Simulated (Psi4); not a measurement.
## AsH₃: property calculation

AsH₃, SMILES [AsH3], computed with PBE/def2-TZVP, RKS (Psi4 1.11).

The geometry comes from this level: PBE0-D4/def2-TZVP.

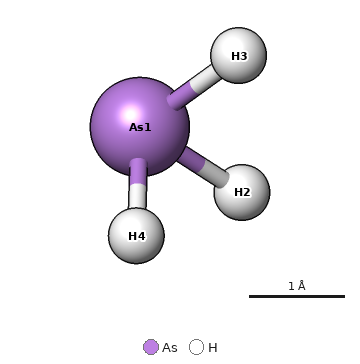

Fig. 1: The input geometry (ball-and-stick view, seen at a tilt; atoms are numbered from 1 in the order of the input). Bond lengths as drawn: As–H 1.52 Å.

Summary

```tsv
quantity	value
outcome	converged
total energy	−2237.316536 hartree
basis functions	66
HOMO	−6.69 eV
LUMO	−0.19 eV
dipole moment	0.29 D
hardware	1 thread of AMD EPYC (Zen 5), 16 GiB of memory available, shared host
wall time	3.9 s
peak memory	0.64 GiB
```

The input (job.in)
```
memory 1600 mb

molecule m {
  As    -0.215800     0.487600    -0.346000
  H      0.349900     0.630300     1.059400
  H     -1.068000    -0.705500     0.061100
  H      0.933900    -0.412500    -0.774500
  units angstrom
  symmetry c1
}

set basis def2-TZVP
set reference rks
set puream true
set scf_type df
set dft_radial_points 99
set dft_spherical_points 590
set df_basis_scf cc-pvqz-jkfit

E, wfn = energy('pbe', return_wfn=True)
oeprop(wfn, 'DIPOLE', 'QUADRUPOLE', 'MULLIKEN_CHARGES', 'LOWDIN_CHARGES', title='PBE')
print_variables()
```

Launch command:
```bash
psi4 job.in job.out -n 1
```

What the program printed
```
Psi4 1.11 release

   => Loading Basis Set <=

    Name: DEF2-TZVP
    Role: ORBITAL
    Keyword: BASIS

         ---------------------------------------------------------
                                   SCF
                              RKS Reference
                        1 Threads,   1525 MiB Core
         ---------------------------------------------------------

  ==> Geometry <==

    Molecular point group: c1
    Full point group: C1

    Geometry (in Angstrom), charge = 0, multiplicity = 1:

       Center              X                  Y                   Z               Mass
    ------------   -----------------  -----------------  -----------------  -----------------
         AS          -0.011161123744     0.025219846923    -0.017895036217    74.921594570000
         H            0.554538876256     0.167919846923     1.387504963783     1.007825032230
         H           -0.863361123744    -1.167880153077     0.389204963783     1.007825032230
         H            1.138538876256    -0.874880153077    -0.446395036217     1.007825032230

  Running in c1 symmetry.

  Rotational constants: A =      3.74442  B =      3.74426  C =      3.49086 [cm^-1]
  Rotational constants: A = 112254.75169  B = 112250.16875  C = 104653.23335 [MHz]
  Nuclear repulsion =   35.153177936618192

  Charge       = 0
  Multiplicity = 1
  Electrons    = 36
  Nalpha       = 18
  Nbeta        = 18

  ==> Algorithm <==

  SCF Algorithm Type is DF.
  DIIS enabled.
  MOM disabled.
  Fractional occupation disabled.
  Guess Type is SAD.
  Energy threshold   = 1.00e-06
  Density threshold  = 1.00e-06
  Integral threshold = 1.00e-12

  ==> Primary Basis <==

  Basis Set: DEF2-TZVP
    Blend: DEF2-TZVP
    Number of shells: 28
    Number of basis functions: 66
    Number of Cartesian functions: 73
    Spherical Harmonics?: true
    Max angular momentum: 3

  ==> DFT Potential <==

   => LibXC <=

    Version 7.1.2

   => Composite Functional: PBE <=

    PBE GGA Exchange-Correlation Functional

    Deriv               =              1
    GGA                 =           TRUE
    Meta                =          FALSE

    Exchange Hybrid     =          FALSE
    MP2 Hybrid          =          FALSE

   => Exchange Functionals <=

    1.0000     XC_GGA_X_PBE

   => Correlation Functionals <=

    1.0000     XC_GGA_C_PBE

   => LibXC Density Thresholds  <==

    XC_GGA_C_PBE:  1.00E-12
    XC_GGA_X_PBE:  1.00E-15

   => Molecular Quadrature <=

    Radial Scheme          =       TREUTLER
    Pruning Scheme         =           NONE
    Nuclear Scheme         =       TREUTLER

    Blocking Scheme        =         OCTREE
    BS radius alpha        =              1
    Pruning alpha          =              1
    Radial Points          =             99
    Spherical Points       =            590
    Total Points           =         222936
    Total Blocks           =           1643
    Max Points             =            256
    Max Functions          =             66
    Weights Tolerance      =       1.00E-15

   => Loading Basis Set <=

    Name: CC-PVQZ-JKFIT
    Role: JKFIT
    Keyword: DF_BASIS_SCF

  ==> Integral Setup <==

  DFHelper Memory: AOs need 0.014 GiB; user supplied 0.735 GiB.
  SCF_SUBTYPE=INCORE selected. In-core MEM_DF algorithm will be used.
  Using in-core AOs.

  ==> MemDFJK: Density-Fitted J/K Matrices <==

    J tasked:                   Yes
    K tasked:                    No
    wK tasked:                   No
    Memory [MiB]:               753
    Algorithm:                 Core
    Schwarz Cutoff:           1E-12
    Mask sparsity (%):       0.0000
    Fitting Condition:        1E-10

   => Auxiliary Basis Set <=

  Basis Set: CC-PVQZ-JKFIT
    Blend: CC-PVQZ-JKFIT
    Number of shells: 91
    Number of basis functions: 371
    Number of Cartesian functions: 488
    Spherical Harmonics?: true
    Max angular momentum: 5

  Cached 100.0% of DFT collocation blocks in 0.382 [GiB].

  Minimum eigenvalue in the overlap matrix is 1.4554623402E-02.
  Reciprocal condition number of the overlap matrix is 3.0816720757E-03.
    Using symmetric orthogonalization.

  ==> Pre-Iterations <==

  SCF Guess: Superposition of Atomic Densities via on-the-fly atomic UHF (no occupation information).

   -------------------------
    Irrep   Nso     Nmo
   -------------------------
     A         66      66
   -------------------------
    Total      66      66
   -------------------------

  ==> Iterations <==

                           Total Energy        Delta E     RMS |[F,P]|

   @DF-RKS iter SAD: -2234.36289587130250   -2.23436e+03   0.00000e+00
   @DF-RKS iter   1: -2235.80502055645866   -1.44212e+00   4.48141e-02 ADIIS/DIIS
   @DF-RKS iter   2: -2232.89528333613998    2.90974e+00   8.67333e-02 ADIIS/DIIS
   @DF-RKS iter   3: -2237.20660177298942   -4.31132e+00   1.17339e-02 ADIIS/DIIS
   @DF-RKS iter   4: -2237.30609366185763   -9.94919e-02   2.24455e-03 ADIIS/DIIS
   @DF-RKS iter   5: -2237.31591901414686   -9.82535e-03   5.18666e-04 ADIIS/DIIS
   @DF-RKS iter   6: -2237.31652188265434   -6.02869e-04   7.54134e-05 DIIS
   @DF-RKS iter   7: -2237.31653640441345   -1.45218e-05   4.63215e-06 DIIS
   @DF-RKS iter   8: -2237.31653645603501   -5.16216e-08   3.71910e-07 DIIS
  Energy and wave function converged.

  ==> Post-Iterations <==

   Electrons on quadrature grid:
      Ntotal   =   36.0000001387 ; deviation = 1.387e-07

    Orbital Energies [Eh]
    ---------------------

    Doubly Occupied:

       1A   -424.115434     2A    -53.194035     3A    -47.575887
       4A    -47.575887     5A    -47.574356     6A     -6.726612
       7A     -4.830239     8A     -4.830239     9A     -4.825440
      10A     -1.504369    11A     -1.504369    12A     -1.500853
      13A     -1.500853    14A     -1.498848    15A     -0.579925
      16A     -0.328718    17A     -0.328715    18A     -0.245767

    Virtual:

      19A     -0.006907    20A     -0.006904    21A      0.007078
      22A      0.173454    23A      0.173455    24A      0.178968
      25A      0.181384    26A      0.181385    27A      0.266537
      28A      0.334825    29A      0.362222    30A      0.362223
      31A      0.471518    32A      0.471525    33A      0.528797
      34A      0.962613    35A      0.962615    36A      0.979845
      37A      0.988875    38A      1.025427    39A      1.025435
      40A      1.049297    41A      1.049300    42A      1.139738
      43A      1.247915    44A      1.278790    45A      1.278802
      46A      1.635527    47A      1.635541    48A      1.697898
      49A      1.771109    50A      1.928930    51A      1.928952
      52A      2.102370    53A      2.134140    54A      2.134153
      55A      2.277437    56A      2.315458    57A      2.315471
      58A      2.602194    59A      2.844964    60A      2.844977
      61A      2.999162    62A      2.999165    63A      3.006835
      64A      3.410032    65A      3.410037    66A      5.850477

    Final Occupation by Irrep:
              A
    DOCC [    18 ]
    NA   [    18 ]
    NB   [    18 ]

  @DF-RKS Final Energy: -2237.31653645603501

   => Energetics <=

    Nuclear Repulsion Energy =             35.1531779366181922
    One-Electron Energy =               -3185.9188200890221196
    Two-Electron Energy =                 997.2162613922276932
    DFT Exchange-Correlation Energy =     -83.7671556958589179
    Empirical Dispersion Energy =           0.0000000000000000
    VV10 Nonlocal Energy =                  0.0000000000000000
    Total Energy =                      -2237.3165364560350099

Computation Completed

Properties will be evaluated at   0.000000,   0.000000,   0.000000 [a0]

Properties computed using the SCF density matrix

 Multipole Moments:

 ------------------------------------------------------------------------------------
     Multipole            Electronic (a.u.)      Nuclear  (a.u.)        Total (a.u.)
 ------------------------------------------------------------------------------------

 L = 1.  Multiply by 2.5417464519 to convert [e a0] to [Debye]
 Dipole X            :         -0.8325895            0.8719188            0.0393293
 Dipole Y            :          1.8812852           -1.9702011           -0.0889159
 Dipole Z            :         -1.3348892            1.3979791            0.0630900
 Magnitude           :                                                    0.1159016

 ------------------------------------------------------------------------------------

	total time  =          3 seconds =       0.05 minutes

Properties will be evaluated at   0.000000,   0.000000,   0.000000 [a0]

Properties computed using the PBE density matrix

 Multipole Moments:

 ------------------------------------------------------------------------------------
     Multipole            Electronic (a.u.)      Nuclear  (a.u.)        Total (a.u.)
 ------------------------------------------------------------------------------------

 L = 1.  Multiply by 2.5417464519 to convert [e a0] to [Debye]
 Dipole X            :         -0.8325895            0.8719188            0.0393293
 Dipole Y            :          1.8812852           -1.9702011           -0.0889159
 Dipole Z            :         -1.3348892            1.3979791            0.0630900
 Magnitude           :                                                    0.1159016

 L = 2.  Multiply by 1.3450342976 to convert [e a0^2] to [Debye ang]
 Quadrupole XX       :        -23.1808147            8.4037419          -14.7770729
 Quadrupole XY       :          0.0154244            0.3429881            0.3584124
 Quadrupole XZ       :         -0.0106190           -0.2437111           -0.2543301
 Quadrupole YY       :        -23.2081201            7.7797281          -15.4283920
 Quadrupole YZ       :          0.0243651            0.5502789            0.5746440
 Quadrupole ZZ       :        -23.1914028            8.1651923          -15.0262105
 Traceless XX        :          0.0126311            0.2875211            0.3001522
 Traceless YY        :         -0.0146742           -0.3364927           -0.3511669
 Traceless ZZ        :          0.0020431            0.0489716            0.0510146

 ------------------------------------------------------------------------------------
  Mulliken Charges: (a.u.)
   Center  Symbol    Alpha    Beta     Spin     Total
       1    AS    16.59489 16.59489  0.00000 -0.18978
       2     H     0.46837  0.46837  0.00000  0.06326
       3     H     0.46837  0.46837  0.00000  0.06326
       4     H     0.46837  0.46837  0.00000  0.06326

   Total alpha = 18.00000, Total beta = 18.00000, Total charge =  0.00000

  Lowdin Charges: (a.u.)
   Center  Symbol    Alpha    Beta     Spin     Total
       1    AS    16.46626 16.46626  0.00000  0.06747
       2     H     0.51125  0.51125  0.00000 -0.02249
       3     H     0.51125  0.51125  0.00000 -0.02249
       4     H     0.51124  0.51124  0.00000 -0.02249

  Total alpha = 18.00000, Total beta = 18.00000, Total charge = -0.00000

  Variable Map:
  ----------------------------------------------------------------------------
  "CURRENT ENERGY"              =>   -2237.316536456035
  "CURRENT REFERENCE ENERGY"    =>   -2237.316536456035
  "DD SOLVATION ENERGY"         =>       0.000000000000
  "DFT FUNCTIONAL TOTAL ENERGY" =>   -2237.316536456035
  "DFT TOTAL ENERGY"            =>   -2237.316536456035
  "DFT VV10 ENERGY"             =>       0.000000000000
  "DFT XC ENERGY"               =>     -83.767155695859
  "GRID ELECTRONS ALPHA"        =>      18.000000069365
  "GRID ELECTRONS BETA"         =>      18.000000069365
  "GRID ELECTRONS TOTAL"        =>      36.000000138731
  "NUCLEAR REPULSION ENERGY"    =>      35.153177936618
  "ONE-ELECTRON ENERGY"         =>   -3185.918820089022
  "PCM POLARIZATION ENERGY"     =>       0.000000000000
  "PE ENERGY"                   =>       0.000000000000
  "SCF ITERATION ENERGY"        =>   -2237.316536456035
  "SCF ITERATIONS"              =>       8.000000000000
  "SCF TOTAL ENERGY"            =>   -2237.316536456035
  "TWO-ELECTRON ENERGY"         =>     997.216261392228
  "XC GRID RADIAL POINTS"       =>      99.000000000000
  "XC GRID SPHERICAL POINTS"    =>     590.000000000000
  "XC GRID TOTAL POINTS"        =>  222936.000000000000

  Array Variable Map:
  ----------------------------------------------------------------------------
  "CURRENT DIPOLE"              =>       0.039329315302 ... 0.063089954415 1 by 3
  "PBE DIPOLE"                  =>       0.039329315302 ... 0.063089954415 1 by 3
  "PBE QUADRUPOLE"              =>     -14.777072872054 ... -15.026210477160 1 by 6
  "SCF DIPOLE"                  =>       0.039329315302 ... 0.063089954415 1 by 3
  "SCF TOTAL ENERGIES"          =>   -2234.362895871302 ... -2237.316536456035 1 by 9

    Psi4 run time: 0:00:03.00
```

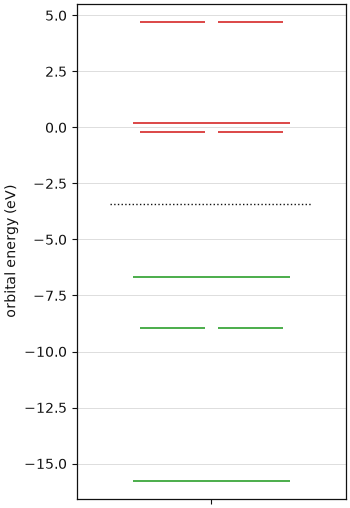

Fig. 2: Orbital energies near the frontier; the dotted line parts filled from empty levels, and levels within 0.02 eV of each other stand side by side. Highest filled −6.69 eV, lowest empty −0.19 eV, 6.50 eV apart.
